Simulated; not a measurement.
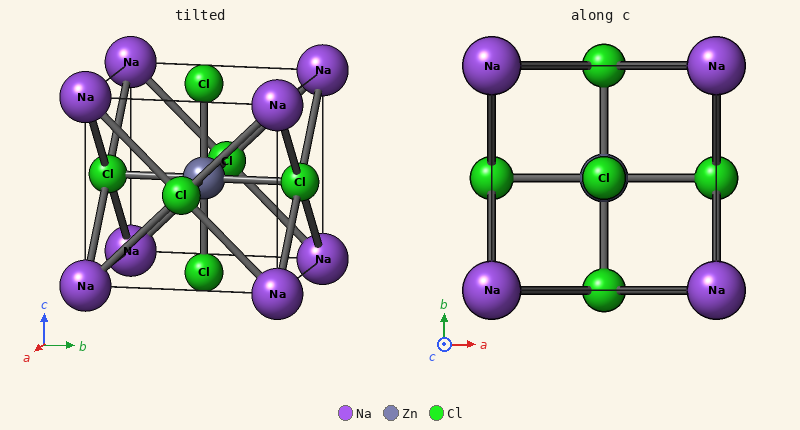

This ball-and-stick model is shown slightly off an axis and along the c axis. Thin lines show the conventional unit cell, with boundary atoms drawn in all their periodic places.

NaZnCl₃, space group P4/mmm (No. 123), a = 4.931 Å, b = 4.931 Å, c = 4.798 Å, α = 90.00°, β = 90.00°, γ = 90.00°. The structure was taken from a structure type filled with these elements by a generator (whether the compound takes this form wasn't checked). The cell was then strained or its atoms displaced on purpose. It went into a calculation with the program.

This one geometry was computed with an electronic-structure code (DFT, plane waves, PAW) at three levels of theory: r2SCAN, HSE06 and PBE. It was relaxed with r2SCAN and then strained.

### How does the band gap change with the level of theory?

PBE: a gap of 1.62 eV, indirect; r2SCAN: a gap of 2.27 eV, indirect; HSE06: a gap of 3.12 eV, indirect.

### Collect the results in a table.

| level | cutoff (eV) | k-mesh of the run's cell | gap (eV) | pressure (GPa) |
| --- | --- | --- | --- | --- |
| r2SCAN | 500 | 6×6×6 | 2.27 | -0.6 |
| HSE06 | 420 | 4×4×4 | 3.12 | 0.0 |
| PBE | 420 | 6×6×6 | 1.62 | 0.7 |

Gaps are taken on the k-mesh, the band path or extra points of each run.

Wall times with 5 atoms in the input: PBE single point, 7.9 s; r2SCAN single point, 18 s; HSE06 single point, 2.2 min. They ran on 2 threads of Arm Neoverse N1. Launch command: `dft run input.yaml --threads 2 --pin off --max-ram 2211MiB --backend cpu --events-out ev --progress --plain --runs-dir out`. This isn't a like-for-like benchmark. The hosts were shared with other jobs. The program was a development build.
